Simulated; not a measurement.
## C$_{8}$H$_{11}$In: one change and its effect

System: C$_{8}$H$_{11}$In.
Method of run 1: RKS PBE0-D4/def2-TZVP.

The geometry comes from this level: PBE-D4/def2-SVP. Text and figures count atoms from 1; the logs count them from 0 in places.

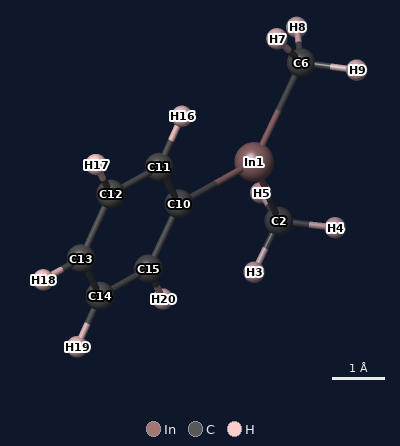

Figure 1. The structure (ball-and-stick view, seen at a tilt; atoms are numbered from 1 in the order of the input). Sticks mark near contacts.

### Input, run 1
```yaml
crystal:
  periodic: [false, false, false]
  atoms:
    - {symbol: In, position_ang: [0.806736, 1.427147, -0.003143]}
    - {symbol: C, position_ang: [2.776547, 1.508251, 0.945514]}
    - {symbol: H, position_ang: [3.012252, 0.561546, 1.468730]}
    - {symbol: H, position_ang: [2.819909, 2.343661, 1.672402]}
    - {symbol: H, position_ang: [3.551572, 1.689774, 0.173384]}
    - {symbol: C, position_ang: [-0.142222, 3.153525, -0.955220]}
    - {symbol: H, position_ang: [-1.072496, 2.864095, -1.480978]}
    - {symbol: H, position_ang: [0.552448, 3.622058, -1.680579]}
    - {symbol: H, position_ang: [-0.390981, 3.911764, -0.185085]}
    - {symbol: C, position_ang: [-0.266233, -0.471302, 0.001041]}
    - {symbol: C, position_ang: [-1.522167, -0.600315, -0.634560]}
    - {symbol: C, position_ang: [-2.215870, -1.821803, -0.635041]}
    - {symbol: C, position_ang: [-1.662646, -2.941866, 0.006368]}
    - {symbol: C, position_ang: [-0.416326, -2.836224, 0.644701]}
    - {symbol: C, position_ang: [0.272506, -1.612005, 0.638738]}
    - {symbol: H, position_ang: [-1.975261, 0.267488, -1.143271]}
    - {symbol: H, position_ang: [-3.193347, -1.901630, -1.136820]}
    - {symbol: H, position_ang: [-2.204648, -3.900459, 0.008677]}
    - {symbol: H, position_ang: [0.020086, -3.713051, 1.148952]}
    - {symbol: H, position_ang: [1.250120, -1.550654, 1.146192]}
basis:
  gaussian: {orbitals: def2-TZVP, initial_orbitals: start.molden}
hamiltonian: {xc: pbe0, dispersion: d4}
scf: {omitted_lower_state_checks: [starts]}
output: {orbitals: {seedname: orbitals}}
```

Command:
```bash
dft run in.yaml --threads 4 --pin off --events-out ev --progress --plain --max-ram 6963MiB
```

Hardware: 4 threads of Arm Neoverse V2, 23 GiB of memory available, shared host.

### Output (run 1)
```
Functional definition: PBE0
  parameter a = 0.25
  parameter kappa = 0.804
  parameter beta = 0.06672455060314922
  exchange = (1 - a)*pbe_x(kappa = kappa, mu = beta*pi^2/3) + a*exact_x
  correlation = pbe_c(beta = beta)
these checks for a lower state are left out or cut short: starts
2405 factors; their error is unknown
mean field evaluation 1: about -13637.2748 eV, gradient 1.3e2 eV
mean field evaluation 2: about -13641.3563 eV, gradient 3.9e0 eV
mean field evaluation 4: about -13641.4297 eV, gradient 7.2e-1 eV
mean field evaluation 8: about -13641.4304 eV, gradient 2.5e-5 eV
mean field -13641.43043932 eV, -501.3133221512 hartree, gradient 2.5e-5 eV, S^2 0.000000; 0 other end points of the search recorded, 0 dependent functions left out
reference -13641.43048501 eV, -501.3133238305 hartree; 40, 40 occupied and 324, 324 virtual orbitals, 2405 factors
Total energy: -13641.89133540 eV, -501.3302597698 hartree
Checks for a lower state left out: starts
```

For run 2 the input was changed thus:
```diff
-  gaussian: {orbitals: def2-TZVP, initial_orbitals: start.molden}
+  gaussian: {orbitals: def2-SVP, initial_orbitals: start.molden}
```

How does run 2 compare with run 1?

The total energy of run 2 is 210.7 kcal/mol higher, which measures the change of settings and not a stability. The LUMO goes from −1.25 to −1.19 eV. The basis functions go from 364 to 193. On the same kind of shared host run 2 took about 0.4 times as long.

### Output (run 2)
```
Functional definition: PBE0
  parameter a = 0.25
  parameter kappa = 0.804
  parameter beta = 0.06672455060314922
  exchange = (1 - a)*pbe_x(kappa = kappa, mu = beta*pi^2/3) + a*exact_x
  correlation = pbe_c(beta = beta)
these checks for a lower state are left out or cut short: starts
2269 factors; their error is unknown
mean field evaluation 1: about -13631.9669 eV, gradient 2.7e1 eV
mean field evaluation 2: about -13632.2343 eV, gradient 3.8e-1 eV
mean field evaluation 4: about -13632.2919 eV, gradient 9.2e-4 eV
mean field -13632.29186505 eV, -500.9774857412 hartree, gradient 1.5e-5 eV, S^2 0.000000; 0 other end points of the search recorded, 0 dependent functions left out
reference -13632.29190586 eV, -500.9774872410 hartree; 40, 40 occupied and 153, 153 virtual orbitals, 2269 factors
Total energy: -13632.75275625 eV, -500.9944231804 hartree
Checks for a lower state left out: starts
```

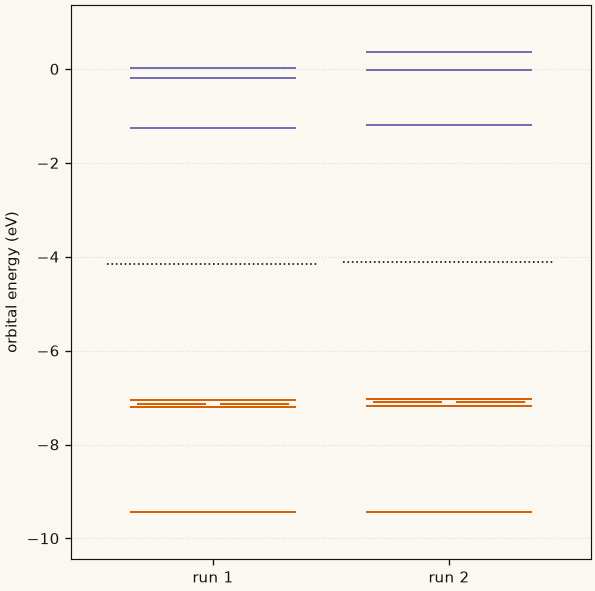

Figure 2. The five highest filled and three lowest empty orbital energies of the two runs; the dotted lines part filled from empty levels. The HOMO–LUMO gap is 5.80 eV in run 1 and 5.85 eV in run 2.

### The two runs side by side

| quantity | run 1 | run 2 |
| --- | --- | --- |
| outcome | converged | converged |
| total energy (hartree) | −501.330260 | −500.994423 |
| HOMO (eV) | −7.06 | −7.04 |
| LUMO (eV) | −1.25 | −1.19 |
| basis functions | 364 | 193 |
| wall time (shared host) | 11 s | 4.4 s |
